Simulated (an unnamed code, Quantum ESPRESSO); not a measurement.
# F on the dimer atoms of C(100): the work function of the upper face at a withheld member of a series

**Set-up.** Quantum ESPRESSO 7.5, PBE, GBRV ultrasoft. Slabs of five layers in a cell of two dimers (four top atoms), H below; the upper three layers and the groups relax, under open boundaries (ESM, bc1) on a 2×2 mesh; levels and energies come from a 4×4 mesh. Fermi-Dirac smearing of 0.004 Ry; cells with an odd count of groups are spin-polarised. The series steps the coverage.

| coverage | work function of the upper face (eV) |
| --- | --- |
| 0 ML | 4.966 |
| 0.25 ML | 5.650 |
| 0.5 ML | 6.008 |
| 0.5025 ML | 6.118 |
| 0.75 ML | 6.409 |

One more run was made and is withheld. What is the work function of the upper face at 1 ML?

**Fit.** The rows at 0.5025 ML and 0.75 ML give a slope of (6.409 − (6.118))/(0.75 − (0.5025)) = 1.176, so a straight line gives 6.703 eV. A parabola through these and the row at 0.5 ML gives −14.602 eV.

**The withheld run.** 6.611 eV. The line misses by +0.092 and the parabola by −21.213 eV. The line does better here.

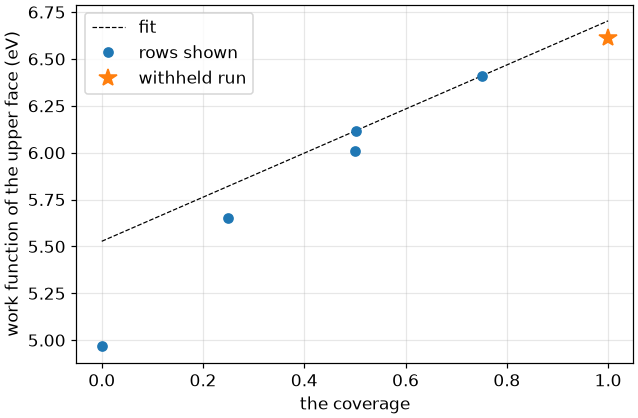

The rows shown, the fit and the withheld run.

Caveats: One pattern a coverage; a thin slab at a typed lattice constant; semilocal levels.

Wall times in the study that this comes from, which may hold more runs than are used here (Quantum ESPRESSO's pw.x, cutoff 40 Ry), all on 16 MPI ranks of Arm Neoverse V2, shared host:

| run | level | formula | atoms | k-mesh | runs | wall time |
| --- | --- | --- | --- | --- | --- | --- |
| relaxation of atoms | PBE | H2C5 | 28 | 2×2×1 | 1 | 2.1 min |
| SCF | PBE | H2C5 | 28 | 4×4×1 | 1 | 35 s |
| relaxation of atoms | PBE, spin-polarised | H8C20F | 29 | 2×2×1 | 1 | 5.9 min |
| SCF | PBE, spin-polarised | H8C20F | 29 | 4×4×1 | 1 | 1.7 min |
| relaxation of atoms | PBE | H4C10F | 30 | 2×2×1 | 2 | 2.9 to 3 min each |
| SCF | PBE | H4C10F | 30 | 4×4×1 | 2 | 41 to 47 s each |
| relaxation of atoms | PBE, spin-polarised | H8C20F3 | 31 | 2×2×1 | 1 | 5.3 min |
| SCF | PBE, spin-polarised | H8C20F3 | 31 | 4×4×1 | 1 | 1.7 min |
| relaxation of atoms | PBE | H2C5F | 32 | 2×2×1 | 1 | 3.3 min |
| SCF | PBE | H2C5F | 32 | 4×4×1 | 1 | 58 s |
